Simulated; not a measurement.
C₈H₁₇AsCuNO

Input

```
crystal:
  periodic: [false, false, false]
  atoms:
    - {symbol: Cu, position_ang: [-0.633457, 0.187891, 0.047908]}
    - {symbol: O, position_ang: [1.381269, 0.142982, -0.056588]}
    - {symbol: C, position_ang: [2.051546, 1.232670, -0.076657]}
    - {symbol: C, position_ang: [3.561610, 1.068183, -0.148333]}
    - {symbol: C, position_ang: [1.520800, 2.546199, -0.035788]}
    - {symbol: C, position_ang: [0.153085, 2.927056, 0.028064]}
    - {symbol: C, position_ang: [-0.162472, 4.411951, 0.018144]}
    - {symbol: N, position_ang: [-0.869455, 2.073513, 0.073641]}
    - {symbol: H, position_ang: [4.110239, 2.029613, -0.160351]}
    - {symbol: H, position_ang: [3.906889, 0.464615, 0.717841]}
    - {symbol: H, position_ang: [3.825369, 0.489249, -1.058904]}
    - {symbol: H, position_ang: [2.248981, 3.368955, -0.060204]}
    - {symbol: H, position_ang: [0.732012, 5.033484, 0.209815]}
    - {symbol: H, position_ang: [-0.928621, 4.655992, 0.783361]}
    - {symbol: H, position_ang: [-0.577778, 4.710029, -0.968537]}
    - {symbol: H, position_ang: [-1.771787, 2.559856, 0.118982]}
    - {symbol: As, position_ang: [-1.272122, -1.979381, 0.052224]}
    - {symbol: C, position_ang: [-2.314475, -2.715608, -1.445006]}
    - {symbol: C, position_ang: [0.298775, -3.159726, 0.004680]}
    - {symbol: C, position_ang: [-2.250415, -2.757238, 1.571501]}
    - {symbol: H, position_ang: [-2.433782, -3.812536, -1.342883]}
    - {symbol: H, position_ang: [-1.790729, -2.486961, -2.393121]}
    - {symbol: H, position_ang: [-3.310803, -2.233634, -1.468105]}
    - {symbol: H, position_ang: [0.908069, -2.884461, -0.877105]}
    - {symbol: H, position_ang: [0.908402, -2.960489, 0.906622]}
    - {symbol: H, position_ang: [0.014797, -4.229591, -0.038304]}
    - {symbol: H, position_ang: [-1.688020, -2.552583, 2.502888]}
    - {symbol: H, position_ang: [-3.245615, -2.278563, 1.648618]}
    - {symbol: H, position_ang: [-2.372282, -3.851446, 1.445574]}
basis:
  gaussian: {orbitals: def2-TZVP, initial_orbitals: start.molden}
hamiltonian: {xc: pbe0, dispersion: d4}
scf: {omitted_lower_state_checks: [starts]}
output: {orbitals: {seedname: orbitals}}
```

Launched as:

```sh
dft run in.yaml --threads 4 --pin off --events-out ev --progress --plain --max-ram 6963MiB
```

Geometry: PBE-D4/def2-SVP.

Level of theory: RKS PBE0-D4/def2-TZVP.

Question: What can the converged electron density and electron localisation function tell about the bonding?

Answer: C–O (1.28 Å): ρ at the midpoint is about 2.8 e/Å³; the ELF peaks at about 0.85 between the atoms: a polar covalent bond.
C–N (1.33 Å): ρ is about 2.5 e/Å³ halfway; the ELF peaks at about 0.90 between the atoms, as expected for localised, covalent bonding.
C–C (1.42 Å): the density is about 2.1 e/Å³ at the midpoint; the ELF peaks at about 0.95 between the atoms; a covalent bond.
Cu–N (1.90 Å): ρ at the midpoint is about 0.74 e/Å³; the ELF peaks at about 0.90 in the valence shell of N, 0.6 Å from its nucleus, and is about 0.20 at the midpoint.

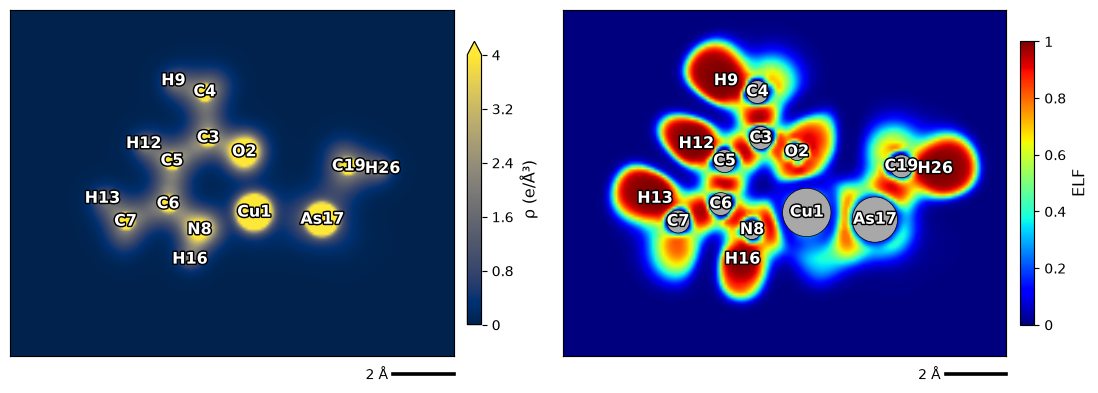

Computed electron density and electron localisation function on the plane of atoms O2, Cu1 and N8, in this order. Grey discs cover the atomic cores in the ELF map. 

The PBE0-D4/def2-TZVP single point behind this (29 atoms in its input) needed 39 s of wall time on 4 threads of Arm Neoverse V2. The host was shared, and the program was a development build.
